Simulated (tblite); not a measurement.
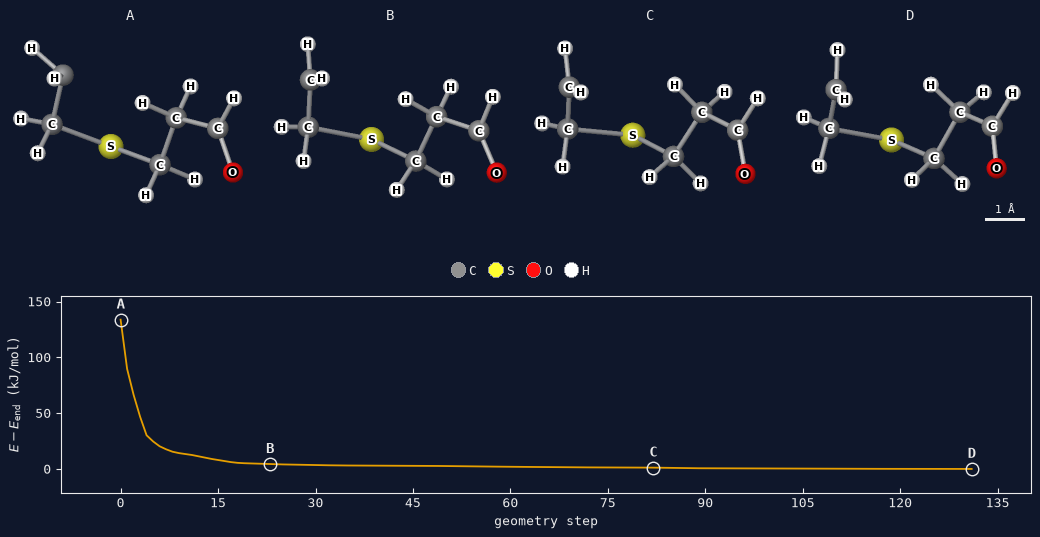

Frames of a relaxation of C$_{5}$H$_{9}$OS (multiplicity 2), marked on the history of the run. A ball-and-stick model, seen at a tilt.

Computed with GFN2-xTB geometry optimisation, gas phase (tblite 0.8.0). 

Describe the path.

After 131 geometry steps the energy has fallen by 133.8 kJ/mol. The atom that moves furthest after the best rigid fit is an H atom (0.76 Å). By element the largest moves are H 0.76 Å, O 0.61 Å, C 0.51 Å, S 0.27 Å. Among the contacts that change: C–S 1.801 → 1.932 Å, C–C 1.505 → 1.427 Å, C–H 1.129 → 1.074 Å, C–H 1.138 → 1.097 Å. Bond angles that change, for instance: C–C–H 104.4° → 120.3°, H–C–H 102.4° → 118.2°, C–S–C 115.2° → 100.1°. Among other motions, groups turn about C–S by about 25°. The run took 0.69 s on 1 thread of Arm Neoverse V2, with other jobs on the host. From step 0 to 23: an H atom moves most (0.43 Å), energy −129.4 kJ/mol. From step 23 to 82: an H atom moves most (0.53 Å), energy −3.16 kJ/mol. From step 82 to 131: an H atom moves most (0.37 Å), energy −1.17 kJ/mol.

```tsv
step	E − E(0), kJ/mol
0	0.00
1	-44.10
2	-67.35
3	-86.97
4	-103.61
5	-109.09
6	-113.43
7	-116.15
8	-118.35
9	-119.59
10	-120.41
16	-126.70
23	-129.43
29	-130.17
35	-130.68
42	-130.79
48	-131.02
55	-131.57
61	-131.83
67	-132.18
74	-132.41
80	-132.51
86	-133.00
93	-133.21
99	-133.28
106	-133.48
112	-133.64
118	-133.68
125	-133.74
131	-133.76
```
